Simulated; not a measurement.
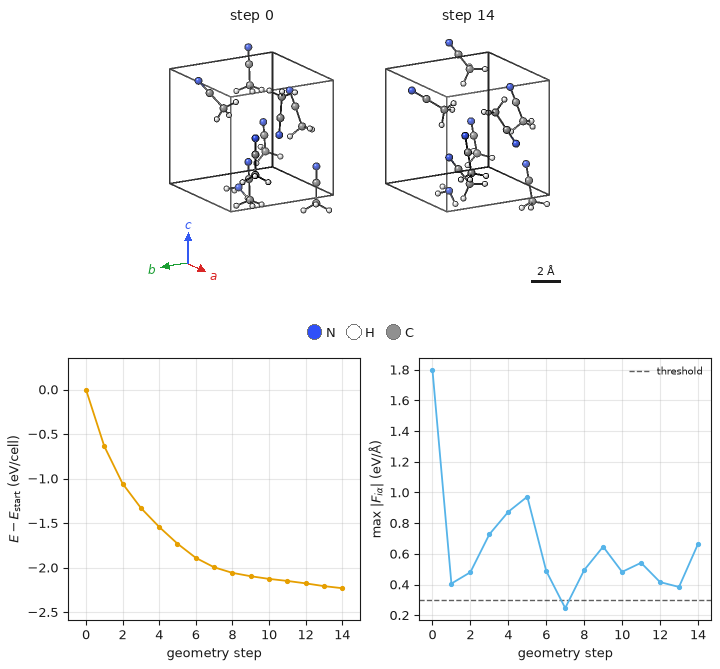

First and last geometry of a relaxation of an amorphous cell of composition H₂₁C₁₂N₇, with the history of the run. The picture is a ball-and-stick view of the cell of the calculation, seen from a free direction.

The cell holds 1 NH3 + 6 CH3CN. The run prepares the start of a later molecular dynamics calculation, from a guessed geometry.

Level of theory: DFT PBE, scalar-relativistic, plane waves, PAW.

Input file:
```yaml
accuracy: low
crystal:
  lattice:
    - [8.247474, 0.0, 0.0]
    - [0.0, 8.247474, 0.0]
    - [0.0, 0.0, 8.247474]
  atoms:
    - { symbol: "N", position: [0.8343952, 0.8252249, 0.1460781] }
    - { symbol: H, position: [0.9182202, 0.9153341, 0.1533577] }
    - { symbol: H, position: [0.8660095, 0.7562243, 0.0489249] }
    - { symbol: H, position: [0.7276262, 0.879473, 0.1168066] }
    - { symbol: C, position: [0.9998688, 0.1673315, -0.0465116] }
    - { symbol: C, position: [0.9996556, 0.1663384, 0.1306069] }
    - { symbol: "N", position: [0.9994836, 0.1655374, 0.2734764] }
    - { symbol: H, position: [1.0009743, 0.2918591, -0.0913346] }
    - { symbol: H, position: [1.1070229, 0.1045399, -0.0922572] }
    - { symbol: H, position: [0.8917736, 0.1063612, -0.0925061] }
    - { symbol: C, position: [0.6077888, 0.5810619, -0.0554294] }
    - { symbol: C, position: [0.5547989, 0.558035, 0.1120036] }
    - { symbol: "N", position: [0.5120555, 0.5394607, 0.2470605] }
    - { symbol: H, position: [0.5998103, 0.7089634, -0.0885201] }
    - { symbol: H, position: [0.7331879, 0.5410935, -0.0693952] }
    - { symbol: H, position: [0.5312249, 0.5108832, -0.1374682] }
    - { symbol: C, position: [0.9364994, 0.6243676, 0.4559974] }
    - { symbol: C, position: [0.80553, 0.5584788, 0.5553839] }
    - { symbol: "N", position: [0.6998859, 0.5053307, 0.6355523] }
    - { symbol: H, position: [0.8867147, 0.6843817, 0.3490523] }
    - { symbol: H, position: [1.0065923, 0.7124384, 0.5256248] }
    - { symbol: H, position: [1.0171721, 0.5270849, 0.4166854] }
    - { symbol: C, position: [0.2846783, 0.6451397, 0.6746315] }
    - { symbol: C, position: [0.228175, 0.7472749, 0.8078523] }
    - { symbol: "N", position: [0.1825977, 0.8296605, 0.9153125] }
    - { symbol: H, position: [0.2148746, 0.670481, 0.5650746] }
    - { symbol: H, position: [0.4125806, 0.6688302, 0.6501937] }
    - { symbol: H, position: [0.2701451, 0.5173589, 0.7059094] }
    - { symbol: C, position: [0.3658631, 0.126751, 0.717951] }
    - { symbol: C, position: [0.4019645, 0.1617798, 0.5481227] }
    - { symbol: "N", position: [0.431085, 0.1900351, 0.4111336] }
    - { symbol: H, position: [0.351594, 0.2395724, 0.785665] }
    - { symbol: H, position: [0.2537996, 0.0569402, 0.7272066] }
    - { symbol: H, position: [0.4643607, 0.0567323, 0.7719239] }
    - { symbol: C, position: [0.7974868, 0.1841382, 0.5756656] }
    - { symbol: C, position: [0.7376253, 0.2160997, 0.739272] }
    - { symbol: "N", position: [0.6893391, 0.2418808, 0.8712423] }
    - { symbol: H, position: [0.9285397, 0.1657677, 0.5779227] }
    - { symbol: H, position: [0.7399895, 0.0755062, 0.5265678] }
    - { symbol: H, position: [0.7700859, 0.2864977, 0.4963613] }
basis:
  ecutwfc: 420.0
kpoints:
  mp_grid: { grid: [1, 1, 1] }
hamiltonian:
  xc: pbe
scf:
  occupations: { method: fermi_dirac, width: 0.02 }
  lower_state_search: "off"
relax:
  f_tol: 0.3
  max_steps: 15
  adjacent_minimum: "off"
```

Command:
```bash
dft run input.yaml --threads 1 --pin off --max-ram 3072MiB --backend cpu --events-out ev --progress --plain --runs-dir out
```

Read the history and describe the run.

Answer. The relaxation stopped without meeting its thresholds, so the last structure isn't shown to be converged. It used up its limit of 15 steps. H16 moves most: 1.99 Å roughly along [1 −1 2]. By element the largest moves are H 1.99 Å, N 1.61 Å, C 1.43 Å. The cell stays as it was. Some distances before and after: C11–H14 1.092 → 1.117 Å, C17–H20 1.092 → 1.109 Å, C12–N13 1.178 → 1.162 Å, N1–H3 1.017 → 1.030 Å. The energy falls by 2.230 eV per cell of the calculation in 14 geometry steps. The largest force component goes from 1.8 to 0.66 eV/Å. The forces were under the threshold at step 7 (counted from 0), but the run went on from there. The run took 62 s on 1 thread of Intel(R) Xeon(R) Platinum 8488C (Sapphire Rapids), on a shared host, peak memory 0.55 GiB.

```tsv
step	E − E(0), meV/atom	largest force component, eV/Å
0	0.00	1.8006
1	-15.91	0.4063
2	-26.40	0.4801
3	-33.24	0.7271
4	-38.56	0.8742
5	-43.26	0.9726
6	-47.24	0.4885
7	-49.88	0.2467
8	-51.46	0.4941
9	-52.40	0.6469
10	-53.15	0.4825
11	-53.72	0.5417
12	-54.40	0.4159
13	-55.18	0.3842
14	-55.76	0.6639
```

Limits of the set-up: the program's low-accuracy preset was used; the periodic images lie only 8.2 Å apart, so the values are limited by the cell's size.
